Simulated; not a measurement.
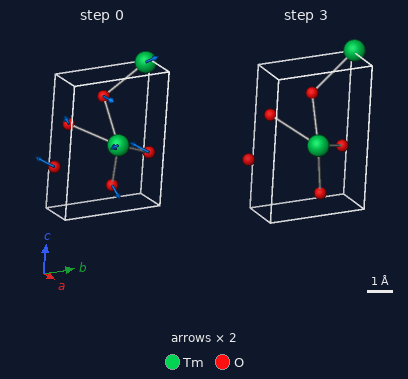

The structure of crystalline TmO₂ (a generated structure, set up in P1) (coarse preliminary run) before (left) and after (right) a relaxation, at one scale. The blue arrows give the displacements (the part carried along by the change of the cell is left out), magnified 2 times.

A ball-and-stick model of the cell of the calculation, seen slightly off an axis.

Theory: DFT PBE, scalar-relativistic, plane waves, PAW; 4f electrons in the core of a trivalent norm-conserving potential. Set-up: plane-wave cutoff 690 eV; k-point mesh 8 × 8 × 8; occupations gaussian; smearing width 0.2 eV; no spin polarisation; cell and atoms relaxed; force threshold 0.025 eV/Å; at most 60 steps.

Describe what moved and what it gained.

The run was cut off at its time limit before the relaxation converged, so the last structure is only a point on the way. The atom that moves furthest relative to the cell is an O atom (0.50 Å along [−2 −3 1]). Largest moves by element: O 0.50 Å, Tm 0.31 Å. The volume changes by +10.7 %, with a 3.106 → 3.265 Å (+5.1 %), b 4.008 → 3.977 Å (−0.8 %), c 6.027 → 6.372 Å (+5.7 %), α 74.3° → 74.8°, β 75.5° → 79.0°, γ 66.7° → 65.6°. Among the contacts that change: O–Tm 2.629 → 3.250 Å, O–Tm 2.613 → 3.190 Å, O–Tm 2.522 → 2.942 Å, O–Tm 2.615 → 2.310 Å. Bond angles that change, for instance: Tm–O–Tm 113.1° → 129.9°, Tm–O–Tm 114.6° → 98.0°, Tm–O–Tm 108.9° → 123.9°. The space group stays P1 (No. 1). The energy falls by 1.210 eV per cell of the calculation in 3 geometry steps. Largest force component: 1.1 eV/Å at the start, 1.4 eV/Å at the end. Pressure: 7.60 GPa at the start and −2.74 GPa at the end. The run took 4.1 min on 1 thread of Intel(R) Xeon(R) 6975P-C (Granite Rapids) (shared host), peak memory 0.98 GiB.
